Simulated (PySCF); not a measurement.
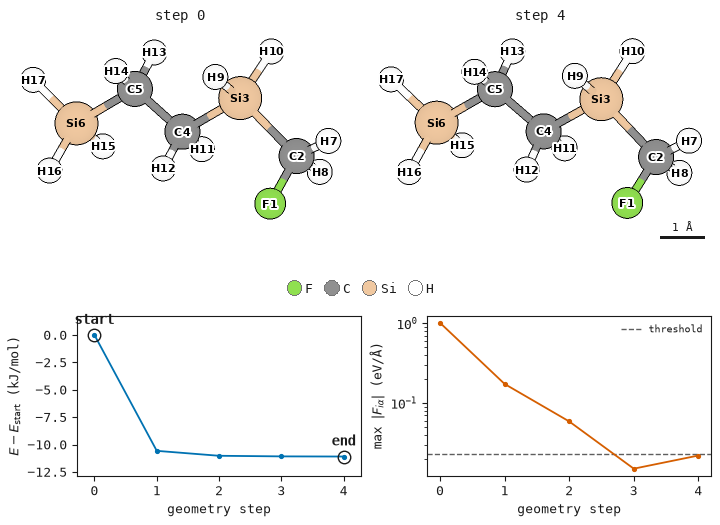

First and last geometry of a relaxation of C₃H₁₁FSi₂, with the history of the run. Style: ball-and-stick. Shown at a tilt.

The start comes from GFN2-xTB.

Theory: PBE0-D3(BJ)/def2-SVP geometry optimisation, gas phase in PySCF. 

Question: Read the history and describe the run.

Answer: It converged. The largest move after the best rigid fit is that of H12, 0.085 Å. By element the largest moves are H 0.085 Å, F 0.082 Å, Si 0.040 Å, C 0.038 Å. Near-neighbour distances that change, for instance: Si6–H16 1.464 → 1.496 Å, Si3–H10 1.468 → 1.499 Å, C2–Si3 1.919 → 1.902 Å, Si3–C4 1.899 → 1.883 Å. Among the angles between lasting bonds that change: F1–C2–H7 106.3° → 109.0°, Si3–C4–H12 109.3° → 106.9°, Si6–C5–H13 110.0° → 108.0°. The energy falls by 11.1 kJ/mol in 4 geometry steps. The largest force component goes from 1 to 0.022 eV/Å. The run took of the order of 40 core-seconds on a shared host.
